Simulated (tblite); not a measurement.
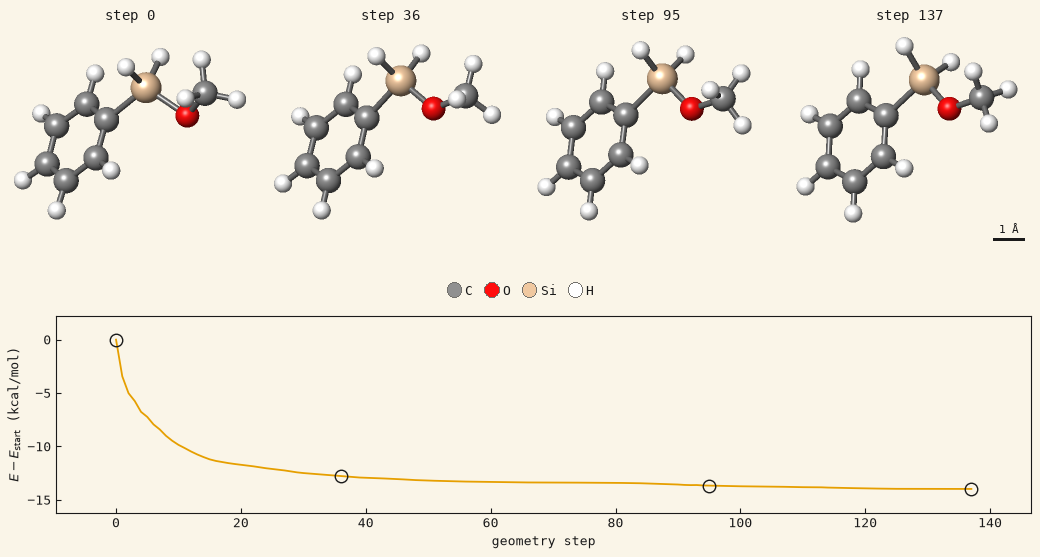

Frames of a relaxation of C7H10OSi, marked on the history of the run. The picture is a ball-and-stick view, seen from a free direction.

Method: GFN2-xTB geometry optimisation, gas phase in tblite 0.8.0. 

> Describe the path.

The energy falls by 14.0 kcal/mol in 137 geometry steps. The atom that moves furthest after the best rigid fit is an H atom (1.38 Å). Largest moves by element: H 1.38 Å, O 0.75 Å, C 0.32 Å, Si 0.28 Å. Near-neighbour distances that change, for instance: O–Si 1.720 → 1.622 Å, C–O 1.426 → 1.392 Å, C–H 1.126 → 1.093 Å, C–Si 1.846 → 1.877 Å. Bond angles that change, for instance: C–O–Si 106.0° → 127.6°, O–Si–C 112.3° → 103.2°, C–Si–H 105.9° → 111.8°. Among other motions, torsion angles change about C–Si by about 40°, C–O by about 30°, O–Si by about 25°. Cost: 1.9 s on 1 thread of Arm Neoverse N1, with other jobs on the host. From step 0 to 36: O and H atoms move most (0.60 Å), energy −12.8 kcal/mol. From step 36 to 95: an H atom moves most (0.59 Å), energy −0.89 kcal/mol. From step 95 to 137: an H atom moves most (0.72 Å), energy −0.31 kcal/mol.

```tsv
step	E − E(0), kcal/mol
0	0.00
1	-3.44
2	-5.01
3	-5.75
4	-6.76
5	-7.23
6	-7.93
7	-8.40
8	-9.00
9	-9.46
10	-9.85
17	-11.46
23	-11.95
30	-12.49
37	-12.82
43	-12.99
50	-13.19
57	-13.29
63	-13.34
70	-13.38
77	-13.39
84	-13.44
90	-13.56
97	-13.69
104	-13.75
110	-13.81
117	-13.89
124	-13.96
130	-13.97
137	-13.97
```
